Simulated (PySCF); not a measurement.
## Run report: CH₅NSi, saddle-point search (part 1 of 5)

CH₅NSi, SMILES C[Si]N, computed with HF/cc-pVDZ-DK, RHF, sfX2C (PySCF 2.14.0).

Figures and captions count atoms from 1; the log counts them from 0 in places.

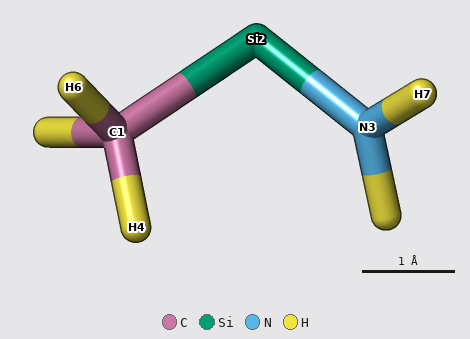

**Figure 1.** The structure as given in the input (stick view, seen on its broad side; atoms are numbered from 1 in the order of the input). Bond lengths as drawn: C–H 1.09 to 1.10 Å, C–Si 1.90 Å, H–N 1.01 Å and N–Si 1.71 Å.

## The input (input.py)
```python
# C[Si]N
from pyscf import gto, scf
from pyscf.geomopt.geometric_solver import kernel as optimise

mol = gto.Mole()
mol.atom = 'start.xyz'
mol.basis = 'cc-pvdz-dk'
mol.max_memory = 1860
mol.verbose = 3
mol.build()

mf = scf.RHF(mol)
mf = mf.x2c()
mf = mf.density_fit()
converged, mol_eq = optimise(mf, maxsteps=60, transition=True, hessian=True)
print('converged:', converged)
print(mol_eq.tostring())

mf.reset(mol_eq)
mol = mol_eq
mf.kernel()
e_tot = mf.e_tot
print('E = %.10f Eh' % e_tot)
```

## File start.xyz
```
8

C     -0.660919     1.114420     1.307506
Si     0.963800     0.653800     0.427700
N      0.932200    -1.034400     0.690700
H     -1.362373     0.286159     1.445645
H     -1.172032     1.923873     0.778161
H     -0.406369     1.512720     2.298508
H      1.651200    -1.501900     1.220100
H      0.225200    -1.675700     0.360300
```

Command:
```bash
OMP_NUM_THREADS=1 python input.py
```

## Output
```
WARN: Even tempered Gaussians are generated as DF auxbasis for  Si C N H

converged SCF energy = -384.772653196649

#|     Arguments passed to driver run_optimizer():      |#
customengine              <pyscf.geomopt.geometric_solver.PySCFEngine object>
maxiter                   60
transition                True
----------------------------------------------------------
 Transition state optimization requested.
Custom engine selected.
Requested bond order-based connectivity but it is not available in the current engine
Bonds will be generated from interatomic distances less than 1.20 times sum of covalent radii
24 internal coordinates being used (instead of 24 Cartesians)
Internal coordinate system (atoms numbered from 1):
Distance 1-2
Distance 1-4
Distance 1-5
Distance 1-6
Distance 2-3
Distance 3-7
Distance 3-8
Angle 2-1-4
Angle 2-1-5
Angle 2-1-6
Angle 4-1-5
Angle 4-1-6
Angle 5-1-6
Angle 1-2-3
Angle 2-3-8
Angle 7-3-8
Out-of-Plane 3-2-7-8
Dihedral 4-1-2-3
Dihedral 5-1-2-3
Dihedral 6-1-2-3
Dihedral 1-2-3-7
Dihedral 1-2-3-8
Translation-X 1-8
Translation-Y 1-8
Translation-Z 1-8
Rotation-A 1-8
Rotation-B 1-8
Rotation-C 1-8
<class 'geometric.internal.Distance'> : 7
<class 'geometric.internal.Angle'> : 9
<class 'geometric.internal.OutOfPlane'> : 1
<class 'geometric.internal.Dihedral'> : 5
<class 'geometric.internal.TranslationX'> : 1
<class 'geometric.internal.TranslationY'> : 1
<class 'geometric.internal.TranslationZ'> : 1
<class 'geometric.internal.RotationA'> : 1
<class 'geometric.internal.RotationB'> : 1
<class 'geometric.internal.RotationC'> : 1
> ===== Optimization Info: ====
> Job type: Transition state optimization
> Maximum number of optimization cycles: 60
> Initial / maximum trust radius (Angstrom): 0.010 / 0.030
> Convergence Criteria:
> Will converge when all 5 criteria are reached:
>  |Delta-E| < 1.00e-06
>  RMS-Grad  < 3.00e-04
>  Max-Grad  < 4.50e-04
>  RMS-Disp  < 1.20e-03
>  Max-Disp  < 1.80e-03
> === End Optimization Info ===

Geometry optimization cycle 1
Cartesian coordinates (Angstrom)
 Atom        New coordinates             dX        dY        dZ
   C  -0.660919   1.114420   1.307506    0.000000  0.000000  0.000000
  Si   0.963800   0.653800   0.427700    0.000000  0.000000  0.000000
   N   0.932200  -1.034400   0.690700    0.000000  0.000000  0.000000
   H  -1.362373   0.286159   1.445645    0.000000  0.000000  0.000000
   H  -1.172032   1.923873   0.778161    0.000000  0.000000  0.000000
   H  -0.406369   1.512720   2.298508    0.000000  0.000000  0.000000
   H   1.651200  -1.501900   1.220100    0.000000  0.000000  0.000000
   H   0.225200  -1.675700   0.360300    0.000000  0.000000  0.000000

WARN: Mole.unit (angstrom) is changed to Bohr

WARN: Even tempered Gaussians are generated as DF auxbasis for  Si C N H

converged SCF energy = -384.772653196719
--------------- DFsfX2C1eRHF_Scanner gradients ---------------
         x                y                z
0 C     0.0155754007    -0.0066851393     0.0138238637
1 Si    -0.0084158493    -0.0203583272    -0.0107451625
2 N    -0.0038962468     0.0313776304    -0.0018480965
3 H    -0.0007738274     0.0003463517    -0.0005814395
4 H     0.0033671253    -0.0030513289    -0.0021548807
5 H    -0.0041555669     0.0013271836    -0.0000785225
6 H    -0.0025716993     0.0016218376     0.0145226400
7 H     0.0008706637    -0.0045782078    -0.0129384019
----------------------------------------------
cycle 1: E = -384.772653197  dE = -384.773  norm(grad) = 0.050368
>> Using Hessian data provided via params...
>> Initial Cartesian Hessian Eigenvalues
Hessian Eigenvalues:  -7.614e-03 -6.765e-03 -2.214e-03 -4.435e-04 -6.604e-06 -1.593e-09 -1.292e-09
 2.336e-09  1.502e-03  1.007e-02  2.575e-02  3.853e-02    .....    8.785e-01  1.084e+00  1.181e+00

== Summary of harmonic free energy analysis ==
Note: Rotational symmetry is set to 1 regardless of true symmetry
2 Imaginary Frequencies (cm^-1): 285.432i 122.758i
Note: Free energy does not include contribution from imaginary mode(s)

Free energy contributions calculated at @ 300.00 K:
Zero-point vibrational energy:                                   39.2297 kcal/mol
H   (Trans + Rot + Vib = Tot):   1.4904 +   0.8942 +   0.9949 =   3.3796 kcal/mol
S   (Trans + Rot + Vib = Tot):  38.2093 +  23.4984 +   5.4702 =  67.1779 cal/mol/K
TS  (Trans + Rot + Vib = Tot):  11.4628 +   7.0495 +   1.6411 =  20.1534 kcal/mol

Ground State Electronic Energy    : E0                        =  -384.77265320 au (   -241448.4852 kcal/mol)
Free Energy Correction (Harmonic) : ZPVE + [H-TS]_T,R,V       =     0.03578569 au (        22.4559 kcal/mol)
Gibbs Free Energy (Harmonic)      : E0 + ZPVE + [H-TS]_T,R,V  =  -384.73686751 au (   -241426.0294 kcal/mol)

Step    0 : Gradient = 1.781e-02/3.167e-02 (rms/max) Energy = -384.7726531967
Hessian Eigenvalues:  -1.459e-02 -4.722e-03 -1.416e-08 -6.955e-09  1.670e-08  1.437e-05  2.579e-05
 5.000e-05  1.868e-04  4.817e-02  6.584e-02  8.351e-02    .....    4.128e-01  4.974e-01  5.057e-01

Geometry optimization cycle 2
Cartesian coordinates (Angstrom)
 Atom        New coordinates             dX        dY        dZ
   C  -0.665400   1.120244   1.308892   -0.004481  0.005824  0.001386
  Si   0.958837   0.652679   0.427778   -0.004963 -0.001121  0.000078
   N   0.938197  -1.042972   0.687418    0.005997 -0.008572 -0.003282
   H  -1.368158   0.293667   1.450152   -0.005785  0.007508  0.004507
   H  -1.176660   1.931040   0.780544   -0.004628  0.007167  0.002383
   H  -0.405974   1.518969   2.298671    0.000395  0.006249  0.000163
   H   1.652261  -1.508165   1.223568    0.001061 -0.006265  0.003468
   H   0.237603  -1.686489   0.351597    0.012403 -0.010789 -0.008703

WARN: Even tempered Gaussians are generated as DF auxbasis for  Si C N H

converged SCF energy = -384.772855225263
--------------- DFsfX2C1eRHF_Scanner gradients ---------------
         x                y                z
0 C     0.0149215035    -0.0056194595     0.0136078868
1 Si    -0.0085475712    -0.0176299399    -0.0108474389
2 N    -0.0029825159     0.0264162272    -0.0012598021
3 H    -0.0006318103     0.0003125609    -0.0006851314
4 H     0.0028092396    -0.0025870284    -0.0020808915
5 H    -0.0040447038     0.0013898680    -0.0000366845
6 H    -0.0033770719     0.0015429760     0.0136064335
7 H     0.0018529301    -0.0038252045    -0.0123043718
----------------------------------------------
cycle 2: E = -384.772855225  dE = -0.000202029  norm(grad) = 0.045341
Step    1 : Displace = 1.018e-02/1.860e-02 (rms/max) Trust = 1.000e-02 (=) Grad = 1.603e-02/2.661e-02 (rms/max) E (change) = -384.7728552253 (-2.020e-04) Quality = 0.997
Hessian Eigenvalues:  -1.419e-02 -4.724e-03 -1.416e-08 -6.955e-09  1.670e-08  1.426e-05  2.574e-05
 5.001e-05  1.924e-04  4.821e-02  6.583e-02  8.351e-02    .....    4.089e-01  4.974e-01  5.057e-01

Geometry optimization cycle 3
Cartesian coordinates (Angstrom)
 Atom        New coordinates             dX        dY        dZ
   C  -0.671803   1.128270   1.310606   -0.006403  0.008027  0.001714
  Si   0.951983   0.651316   0.427626   -0.006854 -0.001363 -0.000153
   N   0.946729  -1.054838   0.682602    0.008531 -0.011865 -0.004816
   H  -1.376266   0.304010   1.456600   -0.008108  0.010343  0.006448
   H  -1.183458   1.941066   0.784190   -0.006798  0.010026  0.003646
   H  -0.404587   1.527244   2.298536    0.001388  0.008275 -0.000135
   H   1.652976  -1.516634   1.229449    0.000715 -0.008469  0.005881
   H   0.255132  -1.701463   0.339011    0.017529 -0.014973 -0.012586

WARN: Even tempered Gaussians are generated as DF auxbasis for  Si C N H

converged SCF energy = -384.772950160867
--------------- DFsfX2C1eRHF_Scanner gradients ---------------
         x                y                z
0 C     0.0139439660    -0.0041531102     0.0132642107
1 Si    -0.0086710419    -0.0138929841    -0.0109363586
2 N    -0.0017082827     0.0197379598    -0.0004347857
3 H    -0.0004575960     0.0002417741    -0.0008187042
4 H     0.0020599627    -0.0019757913    -0.0019627893
5 H    -0.0038438665     0.0014634138     0.0000149370
6 H    -0.0044159493     0.0014375362     0.0123041406
7 H     0.0030928076    -0.0028587984    -0.0114306504
----------------------------------------------
cycle 3: E = -384.772950161  dE = -9.49356e-05  norm(grad) = 0.0389786
Step    2 : Displace = 1.430e-02/2.626e-02 (rms/max) Trust = 1.414e-02 (+) Grad = 1.378e-02/1.982e-02 (rms/max) E (change) = -384.7729501609 (-9.494e-05) Quality = 0.963
Hessian Eigenvalues:  -1.341e-02 -4.731e-03 -1.416e-08 -6.955e-09  1.670e-08  1.434e-05  2.577e-05
 5.003e-05  2.107e-04  4.836e-02  6.582e-02  8.351e-02    .....    4.009e-01  4.975e-01  5.056e-01

Geometry optimization cycle 4
Cartesian coordinates (Angstrom)
 Atom        New coordinates             dX        dY        dZ
   C  -0.680921   1.138784   1.312323   -0.009118  0.010514  0.001717
  Si   0.942853   0.650126   0.426444   -0.009130 -0.001190 -0.001182
   N   0.958901  -1.070636   0.675089    0.012172 -0.015798 -0.007513
   H  -1.387314   0.317620   1.466136   -0.011048  0.013609  0.009536
   H  -1.193716   1.954644   0.790160   -0.010258  0.013578  0.005970
   H  -0.399993   1.537159   2.297220    0.004594  0.009916 -0.001315
   H   1.651290  -1.527212   1.240897   -0.001686 -0.010578  0.011447
   H   0.279606  -1.721513   0.320351    0.024474 -0.020051 -0.018660

WARN: Even tempered Gaussians are generated as DF auxbasis for  Si C N H

converged SCF energy = -384.772699814079
--------------- DFsfX2C1eRHF_Scanner gradients ---------------
         x                y                z
0 C     0.0123558358    -0.0021803484     0.0126815231
1 Si    -0.0086016915    -0.0088995713    -0.0109582198
2 N    -0.0000375794     0.0112150061     0.0007258329
3 H    -0.0002774044     0.0001106950    -0.0009588262
4 H     0.0011203571    -0.0012512523    -0.0017620938
5 H    -0.0034368058     0.0015152465     0.0000652882
6 H    -0.0055809476     0.0012734717     0.0105074230
7 H     0.0044582358    -0.0017832473    -0.0103009274
----------------------------------------------
cycle 4: E = -384.772699814  dE = 0.000250347  norm(grad) = 0.0317995
Step    3 : Displace = 1.993e-02/3.674e-02 (rms/max) Trust = 2.000e-02 (+) Grad = 1.124e-02/1.784e-02 (rms/max) E (change) = -384.7726998141 (+2.503e-04) Quality = 0.966
Hessian Eigenvalues:  -1.318e-02 -4.777e-03 -1.416e-08 -6.955e-09  1.670e-08  1.442e-05  2.581e-05
 5.005e-05  2.467e-04  4.865e-02  6.581e-02  8.352e-02    .....    3.936e-01  4.975e-01  5.055e-01

Geometry optimization cycle 5
Cartesian coordinates (Angstrom)
 Atom        New coordinates             dX        dY        dZ
   C  -0.693685   1.148442   1.310709   -0.012765  0.009657 -0.001613
  Si   0.931653   0.652066   0.417596   -0.011200  0.001940 -0.008848
   N   0.980517  -1.087813   0.657841    0.021616 -0.017177 -0.017248
   H  -1.399476   0.330493   1.482463   -0.012162  0.012874  0.016327
   H  -1.212067   1.970654   0.803918   -0.018351  0.016010  0.013759
   H  -0.378974   1.540948   2.289003    0.021019  0.003788 -0.008217
   H   1.630003  -1.534608   1.277528   -0.021287 -0.007396  0.036631
   H   0.312735  -1.741209   0.289560    0.033129 -0.019696 -0.030791

WARN: Even tempered Gaussians are generated as DF auxbasis for  Si C N H

converged SCF energy = -384.771351157672
--------------- DFsfX2C1eRHF_Scanner gradients ---------------
         x                y                z
0 C     0.0090171921     0.0002173222     0.0112063073
1 Si    -0.0074418555    -0.0028980861    -0.0105206047
2 N     0.0016450666     0.0020143861     0.0027923683
3 H    -0.0001210508    -0.0000605643    -0.0008857702
4 H     0.0001681617    -0.0006212305    -0.0013604895
5 H    -0.0023158373     0.0013417912     0.0000383537
6 H    -0.0063831104     0.0010014970     0.0077630812
7 H     0.0054314336    -0.0009951156    -0.0090332461
----------------------------------------------
cycle 5: E = -384.771351158  dE = 0.00134866  norm(grad) = 0.0249058
Step    4 : Displace = 3.102e-02/4.936e-02 (rms/max) Trust = 2.828e-02 (+) Grad = 8.806e-03/1.439e-02 (rms/max) E (change) = -384.7713511577 (+1.349e-03) Quality = 0.975
Hessian Eigenvalues:  -1.772e-02 -5.041e-03 -1.416e-08 -6.955e-09  1.670e-08  1.438e-05  2.581e-05
 5.007e-05  2.816e-04  4.892e-02  6.581e-02  8.349e-02    .....    3.925e-01  4.974e-01  5.054e-01

Geometry optimization cycle 6
Cartesian coordinates (Angstrom)
 Atom        New coordinates             dX        dY        dZ
   C  -0.696815   1.144261   1.305649   -0.003130 -0.004180 -0.005060
  Si   0.929773   0.658228   0.401227   -0.001880  0.006162 -0.016369
   N   1.008577  -1.091627   0.631314    0.028060 -0.003814 -0.026527
   H  -1.397150   0.324902   1.491685    0.002326 -0.005592  0.009222
   H  -1.224305   1.971141   0.817121   -0.012238  0.000487  0.013203
   H  -0.355714   1.529308   2.279372    0.023260 -0.011640 -0.009631
   H   1.588278  -1.527001   1.323700   -0.041725  0.007607  0.046172
   H   0.318062  -1.730239   0.278551    0.005327  0.010970 -0.011010

WARN: Even tempered Gaussians are generated as DF auxbasis for  Si C N H

converged SCF energy = -384.770154595862
--------------- DFsfX2C1eRHF_Scanner gradients ---------------
         x                y                z
0 C     0.0064093602     0.0009926809     0.0093648534
1 Si    -0.0059681964    -0.0005248738    -0.0096880868
2 N     0.0018922244    -0.0013140480     0.0054348679
3 H    -0.0000172817    -0.0000918221    -0.0005510959
4 H    -0.0000993098    -0.0004129774    -0.0010086173
5 H    -0.0014079559     0.0010792471    -0.0000044083
6 H    -0.0060193071     0.0010473713     0.0051241809
7 H     0.0052104663    -0.0007755780    -0.0086716940
----------------------------------------------
cycle 6: E = -384.770154596  dE = 0.00119656  norm(grad) = 0.0215768
Step    5 : Displace = 3.017e-02/6.274e-02 (rms/max) Trust = 3.000e-02 (+) Grad = 7.629e-03/1.139e-02 (rms/max) E (change) = -384.7701545959 (+1.197e-03) Quality = 0.970
Hessian Eigenvalues:  -2.229e-02 -3.874e-03 -1.416e-08 -6.955e-09  1.670e-08  1.438e-05  2.581e-05
 5.007e-05  2.778e-04  4.914e-02  6.580e-02  8.344e-02    .....    3.925e-01  4.974e-01  5.050e-01

Geometry optimization cycle 7
Cartesian coordinates (Angstrom)
 Atom        New coordinates             dX        dY        dZ
   C  -0.692803   1.133913   1.300708    0.004012 -0.010349 -0.004942
  Si   0.932217   0.663004   0.383055    0.002444  0.004776 -0.018172
   N   1.034495  -1.091100   0.604240    0.025918  0.000528 -0.027073
   H  -1.387320   0.310875   1.492356    0.009830 -0.014027  0.000671
   H  -1.228388   1.964371   0.828120   -0.004084 -0.006770  0.010999
   H  -0.337791   1.510942   2.273533    0.017923 -0.018366 -0.005839
   H   1.542264  -1.505654   1.363851   -0.046014  0.021347  0.040151
   H   0.308032  -1.707379   0.282755   -0.010030  0.022860  0.004204

WARN: Even tempered Gaussians are generated as DF auxbasis for  Si C N H

converged SCF energy = -384.76961501183
--------------- DFsfX2C1eRHF_Scanner gradients ---------------
         x                y                z
0 C     0.0048910234     0.0009673433     0.0076167479
1 Si    -0.0047478185    -0.0004445308    -0.0084762322
2 N     0.0011852344    -0.0012787443     0.0070411600
3 H     0.0000954039    -0.0001139009    -0.0002619524
4 H    -0.0001364879    -0.0002991329    -0.0007654745
5 H    -0.0008808832     0.0008927393    -0.0000099195
6 H    -0.0050203829     0.0010658713     0.0031720714
7 H     0.0046139108    -0.0007896450    -0.0083164006
----------------------------------------------
cycle 7: E = -384.769615012  dE = 0.000539584  norm(grad) = 0.0189713
Step    6 : Displace = 3.144e-02/6.461e-02 (rms/max) Trust = 3.000e-02 (=) Grad = 6.707e-03/9.726e-03 (rms/max) E (change) = -384.7696150118 (+5.396e-04) Quality = 0.972
Hessian Eigenvalues:  -2.468e-02 -2.917e-04 -1.416e-08 -6.955e-09  1.670e-08  1.464e-05  2.584e-05
 5.027e-05  5.493e-04  4.929e-02  6.580e-02  8.345e-02    .....    3.925e-01  4.974e-01  5.052e-01

Geometry optimization cycle 8
Cartesian coordinates (Angstrom)
 Atom        New coordinates             dX        dY        dZ
   C  -0.686168   1.122482   1.297239    0.006636 -0.011431 -0.003468
  Si   0.934950   0.665427   0.364976    0.002732  0.002423 -0.018079
   N   1.057323  -1.092359   0.579785    0.022828 -0.001259 -0.024455
   H  -1.376109   0.295937   1.490767    0.011211 -0.014938 -0.001589
   H  -1.228064   1.955651   0.837391    0.000324 -0.008720  0.009270
   H  -0.323297   1.492525   2.270441    0.014494 -0.018417 -0.003092
   H   1.495291  -1.476330   1.398717   -0.046973  0.029324  0.034866
   H   0.296779  -1.684361   0.289302   -0.011253  0.023018  0.006547

WARN: Even tempered Gaussians are generated as DF auxbasis for  Si C N H

converged SCF energy = -384.769341385317
--------------- DFsfX2C1eRHF_Scanner gradients ---------------
         x                y                z
0 C     0.0037601425     0.0008472234     0.0059647635
1 Si    -0.0037371813    -0.0007106455    -0.0069612517
2 N     0.0004678999    -0.0007495701     0.0073115494
3 H     0.0001907320    -0.0001295305    -0.0000480499
4 H    -0.0001417338    -0.0002135513    -0.0005611058
5 H    -0.0005282461     0.0007425404    -0.0000226368
6 H    -0.0038686789     0.0010038484     0.0018776423
7 H     0.0038570657    -0.0007903149    -0.0075609110
----------------------------------------------
cycle 8: E = -384.769341385  dE = 0.000273627  norm(grad) = 0.0161568
Step    7 : Displace = 3.103e-02/6.524e-02 (rms/max) Trust = 3.000e-02 (=) Grad = 5.712e-03/8.525e-03 (rms/max) E (change) = -384.7693413853 (+2.736e-04) Quality = 0.869
Hessian Eigenvalues:  -2.645e-02 -1.416e-08 -6.955e-09  1.670e-08  1.419e-05  2.578e-05  4.989e-05
 1.534e-04  5.396e-03  4.945e-02  6.580e-02  8.348e-02    .....    3.926e-01  4.974e-01  5.055e-01

Geometry optimization cycle 9
Cartesian coordinates (Angstrom)
 Atom        New coordinates             dX        dY        dZ
   C  -0.678088   1.110940   1.295205    0.008080 -0.011543 -0.002035
  Si   0.937373   0.666208   0.346860    0.002423  0.000782 -0.018116
   N   1.077654  -1.095737   0.558898    0.020331 -0.003379 -0.020887
   H  -1.364535   0.281324   1.488658    0.011574 -0.014613 -0.002109
   H  -1.225016   1.945955   0.845198    0.003048 -0.009696  0.007808
   H  -0.311146   1.475280   2.269356    0.012151 -0.017245 -0.001085
   H   1.447214  -1.442038   1.429207   -0.048077  0.034291  0.030490
   H   0.287250  -1.662959   0.295235   -0.009529  0.021403  0.005933

WARN: Even tempered Gaussians are generated as DF auxbasis for  Si C N H
```

Cost: the PySCF run behind this (8 atoms in its input) needed 1.8 min of wall time on one thread of Arm Neoverse V2. The host was shared with other jobs, which can slow a run.
